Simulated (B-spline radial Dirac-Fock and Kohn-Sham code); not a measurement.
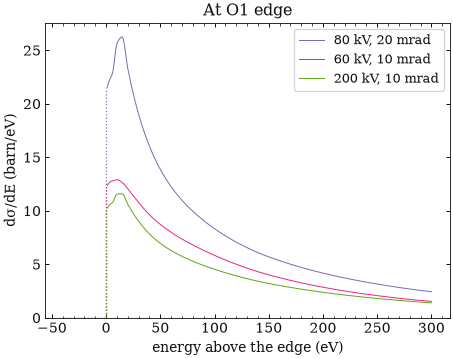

Energy-differential cross section of an inner-shell edge in electron energy loss, for the beam voltage and collection angle in the key. Species: neutral At, O1 (5s) edge at 195.0 eV. The calculation used the first Born approximation on oscillator strengths in a Dirac–Hartree–Slater potential with a Latter tail, continuum alone (no white lines or fine structure) (a B-spline radial code).

What partial cross section goes with a 100 eV window at 80 kV, 20 mrad?

Answer. 1550 barn.

What shape has the edge at 80 kV, 20 mrad?

Answer. A delayed maximum about 15 eV above the edge.
